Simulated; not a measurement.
```
Mg Pb O
1.0
     5.48232    0.00000   -0.14973
     0.00000    3.34058    0.00000
    -0.16451    0.00000    6.00188
Mg Pb O
3 1 4
Direct
  0.50983 0.50000 0.16519
  0.99374 0.50000 0.85656
  0.01217 0.00000 0.33257
  0.50706 0.00000 0.64432
  0.02438 0.00000 0.67617
  0.14371 0.50000 0.17741
  0.63494 0.50000 0.86978
  0.65777 0.00000 0.27801
```

Space group Pm; a cell that goes back to a database of computed crystals (as listed there, or changed since), not necessarily the ambient phase; started from the Al3GaN4-6 prototype, which need not be the ambient phase.

All numbers below come from an electronic-structure code, DFT, r2SCAN+rVV10, plane waves, PAW.

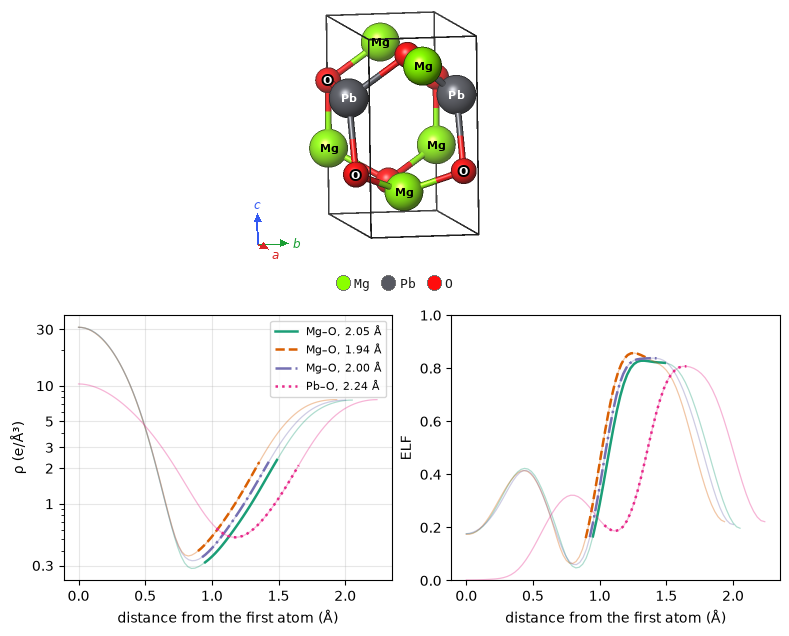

Mg3PbO4. Valence pseudo-density and electron localisation function along straight lines between neighbouring atoms. Thin, pale parts lie inside the atomic spheres. The structure is drawn too.

In a PAW calculation such maps are meaningful between the atoms, not at the nuclei.

Compare the contacts.

Mg–O (2.05 Å): ρ at the midpoint is about 0.38 e/Å³; the ELF peaks at about 0.85 in the valence shell of O, 0.7 Å from its nucleus, and is about 0.35 at the midpoint: a largely ionic contact.
Mg–O (1.94 Å): ρ is about 0.48 e/Å³ halfway; the ELF peaks at about 0.85 in the valence shell of O, 0.7 Å from its nucleus, and is about 0.35 at the midpoint; an ionic contact with no shared pair.
Mg–O (2.00 Å): ρ at the midpoint is about 0.42 e/Å³; the ELF peaks at about 0.85 in the valence shell of O, 0.6 Å from its nucleus, and is about 0.35 at the midpoint: a closed-shell, largely ionic contact.
Pb–O (2.24 Å): ρ at the midpoint is about 0.54 e/Å³; the ELF peaks at about 0.80 in the valence shell of O, 0.6 Å from its nucleus, and drops to about 0.20 between the two atoms.

Timing: the r2SCAN+rVV10 single point behind this (8 atoms in its input) needed 52 s (wall time) on 4 threads of AMD EPYC (Zen 3), with a peak memory of 0.93 GiB. Command: `dft run input.yaml --threads 4 --pin off --max-ram 4608MiB --backend cpu --events-out ev --progress --plain --runs-dir out`. The host was shared with other jobs. The program was a development build.
